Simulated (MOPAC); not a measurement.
**C2H5F3Si2: frequency calculation (part 1 of 3)**

- system: C2H5F3Si2, SMILES C=C[SiH2][Si](F)(F)F
- method: PM3, closed shell, COSMO solvent dmso (MOPAC 23.2.5)

The geometry was optimised with PM3.

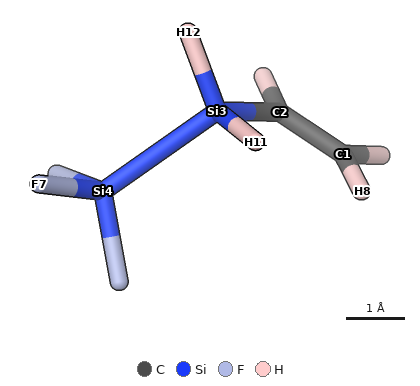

Figure 1. The structure (stick view, seen at a tilt; atoms are numbered from 1 in the order of the input).

### Input file (calc.mop)
```
PM3 FORCE SINGLET EPS=46.8 THERMO(300,900,200) AUX(PRECISION=6) THREADS=1
C2H5F3Si2

C      0.000000 +1     0.000000 +1     0.000000 +1
C      1.324158 +1     0.000000 +1     0.000000 +1
Si     2.302220 +1     1.509955 +1     0.000000 +1
Si     3.173769 +1     2.005818 +1    -2.257417 +1
F      3.948195 +1     0.800247 +1    -2.963825 +1
F      2.065631 +1     2.422589 +1    -3.330033 +1
F      4.219432 +1     3.212146 +1    -2.302991 +1
H     -0.588314 +1     0.915651 +1    -0.000899 +1
H     -0.600909 +1    -0.906285 +1     0.000673 +1
H      1.869637 +1    -0.949187 +1    -0.004890 +1
H      1.506002 +1     2.702611 +1     0.412705 +1
H      3.499845 +1     1.379021 +1     0.878805 +1
```

Hardware: 1 thread of Arm Neoverse N1, 54 GiB of memory available, shared host.

Run as:
```bash
mopac calc.mop
```

### The program's output
```
MOPAC v23.2.5
PM3 CALCULATION RESULTS

 *  PM3        - The PM3 Hamiltonian to be used
 *  SINGLET    - SPIN STATE DEFINED AS A SINGLET
 *  EPS=46.8   - USE COSMO IMPLICIT SOLVATION MODEL
 *  FORCE      - FORCE CALCULATION SPECIFIED
 *  THREADS=1  - MULTI-THREADING NOT USED
 *  AUX        - OUTPUT AUXILIARY INFORMATION
 *  THERMO     - THERMODYNAMIC QUANTITIES TO BE CALCULATED
PM3 FORCE SINGLET EPS=46.8 THERMO(300,900,200) AUX(PRECISION=6) THREADS=1
 C2H5F3Si2

   ATOM   CHEMICAL          X               Y               Z
  NUMBER   SYMBOL      (ANGSTROMS)     (ANGSTROMS)     (ANGSTROMS)

     1       C          0.00000000  *   0.00000000  *   0.00000000  *
     2       C          1.32415800  *   0.00000000  *   0.00000000  *
     3      Si          2.30222000  *   1.50995500  *   0.00000000  *
     4      Si          3.17376900  *   2.00581800  *  -2.25741700  *
     5       F          3.94819500  *   0.80024700  *  -2.96382500  *
     6       F          2.06563100  *   2.42258900  *  -3.33003300  *
     7       F          4.21943200  *   3.21214600  *  -2.30299100  *
     8       H         -0.58831400  *   0.91565100  *  -0.00089900  *
     9       H         -0.60090900  *  -0.90628500  *   0.00067300  *
    10       H          1.86963700  *  -0.94918700  *  -0.00489000  *
    11       H          1.50600200  *   2.70261100  *   0.41270500  *
    12       H          3.49984500  *   1.37902100  *   0.87880500  *

          CARTESIAN COORDINATES

    NO.       ATOM           X           Y           Z

     1         C          0.0000      0.0000      0.0000
     2         C          1.3242      0.0000      0.0000
     3        Si          2.3022      1.5100      0.0000
     4        Si          3.1738      2.0058     -2.2574
     5         F          3.9482      0.8002     -2.9638
     6         F          2.0656      2.4226     -3.3300
     7         F          4.2194      3.2121     -2.3030
     8         H         -0.5883      0.9157     -0.0009
     9         H         -0.6009     -0.9063      0.0007
    10         H          1.8696     -0.9492     -0.0049
    11         H          1.5060      2.7026      0.4127
    12         H          3.4998      1.3790      0.8788

           Empirical Formula: C2 H5 Si2 F3  =    12 atoms

      MOLECULAR POINT GROUP   :   C1

 SINGLET STATE CALCULATION

      RHF CALCULATION, NO. OF DOUBLY OCCUPIED LEVELS = 21

          HEAT OF FORMATION =    -269.392166 KCALS/MOLE

          CARTESIAN COORDINATE DERIVATIVES

   NUMBER  ATOM         X            Y            Z

     1       C     -0.011628    -0.163646    -0.017059
     2       C      0.110473    -0.003438     0.239526
     3      Si      0.071049     0.035846    -0.224691
     4      Si     -0.056456     0.107741     0.040494
     5       F      0.061120    -0.076120     0.046165
     6       F     -0.037596     0.005165     0.023268
     7       F      0.004642    -0.013320    -0.041602
     8       H     -0.078629     0.085255    -0.022208
     9       H     -0.000387     0.058736     0.013880
    10       H     -0.036081    -0.001782    -0.001401
    11       H     -0.008701     0.021916    -0.047370
    12       H     -0.017805    -0.056352    -0.009005

 DIPOLE           X         Y         Z       TOTAL
 POINT-CHG.    -1.061    -0.472     2.382     2.650
 HYBRID        -0.183    -0.338    -0.116     0.401
 SUM           -1.244    -0.809     2.266     2.709

          GRADIENT NORM =   0.45923

          TIME FOR SCF CALCULATION =    0.02

          TIME FOR DERIVATIVES     =    0.01

          MOLECULAR WEIGHT =  142.23

          ROTATIONAL CONSTANTS IN CM(-1)

          A =    0.09728457   B =    0.03097646   C =    0.02936652

           PRINCIPAL MOMENTS OF INERTIA IN UNITS OF 10**(-40)*GRAM-CM**2

          A =      287.7409   B =      903.6783   C =      953.2200

          ORIENTATION OF MOLECULE IN FORCE CALCULATION

    NO.       ATOM         X         Y         Z

     1          C      -2.6004   -1.5761    1.5850
     2          C      -1.2762   -1.5761    1.5850
     3         Si      -0.2982   -0.0661    1.5850
     4         Si       0.5734    0.4297   -0.6724
     5          F       1.3478   -0.7758   -1.3788
     6          F      -0.5348    0.8465   -1.7450
     7          F       1.6190    1.6361   -0.7180
     8          H      -3.1887   -0.6604    1.5841
     9          H      -3.2013   -2.4824    1.5857
    10          H      -0.7307   -2.5253    1.5801
    11          H      -1.0944    1.1265    1.9977
    12          H       0.8995   -0.1971    2.4638

    FIRST DERIVATIVES WILL BE USED IN THE CALCULATION OF SECOND DERIVATIVES

          ESTIMATED TIME TO COMPLETE CALCULATION =        1.69 SECONDS

    FOR POINT-GROUP C1   THERE ARE   1 UNIQUE SYMMETRY FUNCTIONS.

 STEP:   1 TIME =     0.02 SECS, INTEGRAL =      0.02 TIME LEFT: 172799.96
 STEP:   2 TIME =     0.02 SECS, INTEGRAL =      0.03 TIME LEFT: 172799.95
 STEP:   3 TIME =     0.02 SECS, INTEGRAL =      0.05 TIME LEFT: 172799.92
 STEP:   4 TIME =     0.02 SECS, INTEGRAL =      0.07 TIME LEFT: 172799.91
 STEP:   5 TIME =     0.02 SECS, INTEGRAL =      0.09 TIME LEFT: 172799.89
 STEP:   6 TIME =     0.02 SECS, INTEGRAL =      0.11 TIME LEFT: 172799.87
 STEP:   7 TIME =     0.02 SECS, INTEGRAL =      0.12 TIME LEFT: 172799.85
 STEP:   8 TIME =     0.02 SECS, INTEGRAL =      0.14 TIME LEFT: 172799.84
 STEP:   9 TIME =     0.02 SECS, INTEGRAL =      0.16 TIME LEFT: 172799.81
 STEP:  10 TIME =     0.02 SECS, INTEGRAL =      0.18 TIME LEFT: 172799.80
 STEP:  11 TIME =     0.02 SECS, INTEGRAL =      0.20 TIME LEFT: 172799.78
 STEP:  12 TIME =     0.02 SECS, INTEGRAL =      0.21 TIME LEFT: 172799.77
 STEP:  13 TIME =     0.02 SECS, INTEGRAL =      0.23 TIME LEFT: 172799.74
 STEP:  14 TIME =     0.02 SECS, INTEGRAL =      0.25 TIME LEFT: 172799.73
 STEP:  15 TIME =     0.02 SECS, INTEGRAL =      0.27 TIME LEFT: 172799.71
 STEP:  16 TIME =     0.02 SECS, INTEGRAL =      0.28 TIME LEFT: 172799.70
 STEP:  17 TIME =     0.02 SECS, INTEGRAL =      0.30 TIME LEFT: 172799.68
 STEP:  18 TIME =     0.02 SECS, INTEGRAL =      0.31 TIME LEFT: 172799.66
 STEP:  19 TIME =     0.02 SECS, INTEGRAL =      0.34 TIME LEFT: 172799.64
 STEP:  20 TIME =     0.02 SECS, INTEGRAL =      0.35 TIME LEFT: 172799.62
 STEP:  21 TIME =     0.02 SECS, INTEGRAL =      0.37 TIME LEFT: 172799.61
 STEP:  22 TIME =     0.02 SECS, INTEGRAL =      0.38 TIME LEFT: 172799.59
 STEP:  23 TIME =     0.02 SECS, INTEGRAL =      0.40 TIME LEFT: 172799.58
 STEP:  24 TIME =     0.02 SECS, INTEGRAL =      0.41 TIME LEFT: 172799.56
 STEP:  25 TIME =     0.02 SECS, INTEGRAL =      0.44 TIME LEFT: 172799.54
 STEP:  26 TIME =     0.02 SECS, INTEGRAL =      0.45 TIME LEFT: 172799.52
 STEP:  27 TIME =     0.02 SECS, INTEGRAL =      0.47 TIME LEFT: 172799.51
 STEP:  28 TIME =     0.02 SECS, INTEGRAL =      0.48 TIME LEFT: 172799.49
 STEP:  29 TIME =     0.02 SECS, INTEGRAL =      0.50 TIME LEFT: 172799.48
 STEP:  30 TIME =     0.02 SECS, INTEGRAL =      0.52 TIME LEFT: 172799.45
 STEP:  31 TIME =     0.02 SECS, INTEGRAL =      0.54 TIME LEFT: 172799.44
 STEP:  32 TIME =     0.02 SECS, INTEGRAL =      0.55 TIME LEFT: 172799.42
 STEP:  33 TIME =     0.02 SECS, INTEGRAL =      0.57 TIME LEFT: 172799.41
 STEP:  34 TIME =     0.02 SECS, INTEGRAL =      0.59 TIME LEFT: 172799.39
 STEP:  35 TIME =     0.02 SECS, INTEGRAL =      0.60 TIME LEFT: 172799.38
 STEP:  36 TIME =     0.02 SECS, INTEGRAL =      0.62 TIME LEFT: 172799.35

(To convert to Hartree/Bohr^2, multiply by (10^(-21) x N x a0^2)/(4.184 x 627.51) =  0.0642)

           FORCE MATRIX IN MILLIDYNES/ANGSTROM

                  C  1       C  2      Si  3      Si  4       F  5       F  6
 ------------------------------------------------------------------------------
     C    1  17.768182
     C    2  11.161363  15.548109
    Si    3   0.546234   1.922847   5.848989
    Si    4   0.032100   0.132720   1.494620  10.592926
     F    5   0.012726   0.034949   0.153969   4.982344   5.456824
     F    6   0.012077   0.038916   0.160470   4.990717   0.343218   5.457973
     F    7   0.018401   0.091815   0.143326   5.009285   0.344510   0.339190
     H    8   5.014134   0.461870   0.063013   0.011497   0.003715   0.003774
     H    9   5.031731   0.503272   0.075919   0.017366   0.005473   0.005641
     H   10   0.481916   4.875535   0.382776   0.018167   0.007640   0.004822
     H   11   0.019480   0.213409   1.976139   0.139957   0.069447   0.027091
     H   12   0.038747   0.216316   1.975209   0.101108   0.027619   0.076769

                  F  7       H  8       H  9       H 10       H 11       H 12
 ------------------------------------------------------------------------------
     F    7   5.472989
     H    8   0.007177   5.393899
     H    9   0.010777   0.424647   5.427936
     H   10   0.007670   0.132095   0.099191   5.229810
     H   11   0.030536   0.009869   0.003726   0.035407   2.124595
     H   12   0.025042   0.007320   0.011632   0.009216   0.178252   2.121396

          HEAT OF FORMATION =    -269.392166 KCALS/MOLE

          ZERO POINT ENERGY      40.785 KCAL/MOL

         NOTE: SYSTEM IS NOT A GROUND STATE, THEREFORE ZERO POINT
         ENERGY IS NOT MEANINGFULL. ZERO POINT ENERGY PRINTED
         DOES NOT INCLUDE THE  1 IMAGINARY FREQUENCIES

           NORMAL COORDINATE ANALYSIS (Total motion = 1 Angstrom)

   Root No.       1         2         3         4         5         6         7         8

                 1 A       2 A       3 A       4 A       5 A       6 A       7 A       8 A

                 -47.4      15.1      91.8     136.9     173.6     233.5     247.9     261.9

           1   -0.0353   -0.0139   -0.0226   -0.0182    0.0458   -0.0286   -0.0025    0.0067
           2    0.0645   -0.0264    0.0166    0.0010    0.0309   -0.0433    0.0109   -0.0035
           3    0.0125    0.1286    0.0248    0.0054   -0.0195   -0.0044   -0.0008   -0.0090
           4   -0.0354   -0.0141   -0.0224   -0.0182    0.0455   -0.0283   -0.0020    0.0067
           5    0.0098   -0.0123   -0.0075    0.0128    0.0365    0.0124   -0.0123    0.0198
           6   -0.0360   -0.0366    0.1072   -0.0230   -0.0570    0.0121   -0.0077   -0.0053
           7    0.0331   -0.0297   -0.0022   -0.0342    0.0163   -0.0141   -0.0095   -0.0056
           8   -0.0346   -0.0021   -0.0214    0.0240    0.0465    0.0075   -0.0087    0.0189
           9    0.0062   -0.0266   -0.0201   -0.0115    0.0130    0.0888    0.0376    0.0534
          10    0.0014    0.0067    0.0039    0.0498   -0.0211   -0.0140    0.0525   -0.0645
          11   -0.0018    0.0056   -0.0152   -0.0259   -0.0390    0.0175   -0.0455   -0.0851
          12    0.0016   -0.0100   -0.0197    0.0133   -0.0031    0.0364    0.0364   -0.0147
          13    0.0475    0.0144    0.0322    0.0519   -0.0205   -0.0177   -0.0535    0.1490
          14    0.0221    0.0061    0.0279    0.0336   -0.0079    0.0817   -0.0654    0.0310
          15    0.0109   -0.0025   -0.0607   -0.0850   -0.0551   -0.0850   -0.0525    0.0125
          16   -0.0132    0.0294    0.0181   -0.0621    0.0004    0.0503    0.1105    0.0013
          17   -0.0508    0.0166    0.0081   -0.0428   -0.0368   -0.0581    0.0449    0.1452
          18   -0.0021   -0.0291   -0.0257    0.1221   -0.0250   -0.0645    0.0111    0.0013
          19   -0.0415    0.0139   -0.0209    0.0251   -0.0384    0.0445   -0.1101   -0.0608
          20    0.0350    0.0005    0.0090   -0.0059   -0.0205   -0.0316    0.0944   -0.0919
          21   -0.0062    0.0180    0.0537   -0.0243    0.1236   -0.0463   -0.0590   -0.0566
          22    0.0024   -0.0234   -0.0060   -0.0264    0.0434   -0.0730    0.0159   -0.0111
          23    0.0888   -0.0324    0.0272   -0.0041    0.0296   -0.0726    0.0233   -0.0151
          24    0.0811    0.2732   -0.1332    0.0363    0.0916    0.0378    0.0466    0.0711
          25   -0.0727   -0.0045   -0.0393   -0.0103    0.0490    0.0146   -0.0206    0.0248
          26    0.0892   -0.0327    0.0277   -0.0043    0.0289   -0.0726    0.0230   -0.0156
          27   -0.0123    0.1329    0.1082    0.0006   -0.0972   -0.0615   -0.0414   -0.0939
          28   -0.0747   -0.0034   -0.0389   -0.0097    0.0530   -0.0023   -0.0115    0.0222
          29   -0.0126   -0.0055   -0.0175    0.0180    0.0415    0.0261   -0.0170    0.0283
          30   -0.1080   -0.1820    0.2709   -0.0534   -0.1707   -0.0337   -0.0550   -0.0868
          31    0.1072   -0.0426    0.0133   -0.1060   -0.0091    0.0422   -0.0645    0.0247
          32   -0.0136   -0.0085    0.0072    0.0417    0.0417    0.0208    0.0157    0.0444
          33    0.0872   -0.0332   -0.0693   -0.1976   -0.0250    0.1500   -0.1372    0.0304
          34    0.0545   -0.0379    0.0076   -0.1312    0.0143    0.0270   -0.0629    0.0469
          35   -0.1406    0.0059    0.0191    0.1211    0.0750   -0.0782    0.0896    0.0201
          36   -0.0381   -0.0138   -0.0264    0.1324    0.0177    0.0195    0.1203   -0.0208

   Root No.       9        10        11        12        13        14        15        16

                 9 A      10 A      11 A      12 A      13 A      14 A      15 A      16 A

                 273.6     392.5     420.8     512.6     612.0     645.4     662.3     838.7

           1    0.0375    0.0168    0.0255    0.0054   -0.0391    0.0132    0.0135   -0.0017
           2    0.0647    0.0050    0.0179    0.0022   -0.0175    0.0067    0.0197   -0.0013
           3    0.0008    0.0042   -0.0007    0.0109    0.0007    0.0001    0.0005    0.0014
           4    0.0379    0.0158    0.0244    0.0045   -0.0334    0.0100    0.0130   -0.0012
           5   -0.0532    0.0212   -0.0257    0.0037   -0.0448    0.0233    0.0923    0.0012
           6   -0.0027   -0.0225    0.0073   -0.0635   -0.0070    0.0289   -0.0056    0.0052
           7   -0.0211   -0.0015   -0.0541    0.0008    0.0408    0.0012   -0.0121    0.0124
           8   -0.0217    0.0082    0.0153    0.0046    0.0340    0.0008   -0.0458    0.0163
           9    0.0048   -0.0719    0.0078    0.0182   -0.0103   -0.0284    0.0048   -0.0047
          10   -0.0160   -0.0241    0.0207   -0.0007    0.0001   -0.0007    0.0017   -0.0216
          11    0.0076   -0.0186   -0.0057   -0.0024   -0.0037   -0.0011    0.0004   -0.0112
          12    0.0134    0.0810   -0.0141   -0.0062    0.0023   -0.0026   -0.0008    0.0523
          13   -0.0002   -0.0167    0.0084    0.0040   -0.0003   -0.0039    0.0018    0.0305
          14    0.0235    0.0405   -0.0185   -0.0042    0.0052    0.0104   -0.0037   -0.0474
          15    0.0039   -0.0001   -0.0174   -0.0037   -0.0023   -0.0001   -0.0018   -0.0279
          16    0.0047    0.0428   -0.0044   -0.0022    0.0096    0.0147   -0.0019   -0.0406
          17   -0.0070   -0.0109   -0.0001    0.0038   -0.0018   -0.0010   -0.0005    0.0159
          18   -0.0154    0.0238    0.0155   -0.0041    0.0081    0.0071    0.0004   -0.0391
          19    0.0098   -0.0229    0.0022   -0.0029   -0.0083   -0.0134    0.0030    0.0385
          20   -0.0153   -0.0303    0.0142   -0.0005   -0.0073   -0.0128    0.0038    0.0453
          21   -0.0130   -0.0198    0.0016    0.0025   -0.0005   -0.0034   -0.0006   -0.0017
          22    0.1348    0.0024    0.0712    0.0043   -0.0121   -0.0065   -0.1123    0.0000
          23    0.1293   -0.0046    0.0484    0.0013    0.0005   -0.0063   -0.0632    0.0003
          24    0.0070   -0.0892   -0.0056   -0.2121   -0.0156    0.0689   -0.0142    0.0472
          25   -0.0572    0.0326   -0.0177    0.0070   -0.0756    0.0359    0.1438   -0.0029
          26    0.1287   -0.0053    0.0477    0.0015    0.0055   -0.0082   -0.0681   -0.0005
          27   -0.0017    0.1270   -0.0035    0.3286    0.0273   -0.1143    0.0257   -0.0545
          28   -0.0074    0.0266    0.0239    0.0049   -0.0631    0.0130   -0.0081   -0.0076
          29   -0.0756    0.0260   -0.0239    0.0032   -0.0578    0.0243    0.0746   -0.0019
          30   -0.0075    0.0585    0.0084    0.0961    0.0047    0.0077    0.0007    0.0556
          31   -0.1506    0.1038    0.0312   -0.0286   -0.2228   -0.0558   -0.1808   -0.2442
          32   -0.0737    0.0459   -0.0455   -0.0277   -0.2120   -0.1170   -0.1695   -0.1241
          33   -0.0850    0.0089    0.3327    0.0559    0.2154    0.2242    0.0614   -0.1083
          34   -0.0540    0.0980    0.1128   -0.0853    0.0772   -0.2255    0.0745    0.0101
          35    0.1242   -0.0717   -0.1201   -0.0954    0.2364   -0.1778    0.1651   -0.2745
          36    0.0675   -0.2157   -0.2308    0.1210   -0.0360    0.2667   -0.0864   -0.0537

   Root No.      17        18        19        20        21        22        23        24

                17 A      18 A      19 A      20 A      21 A      22 A      23 A      24 A

                 847.5     919.1     921.0     926.3     966.5    1032.2    1144.1    1309.0
```

Timing: the MOPAC run behind this (12 atoms in its input) needed 0.68 s of wall time on one thread of Arm Neoverse N1. The machine was shared with other jobs, which can slow a run.
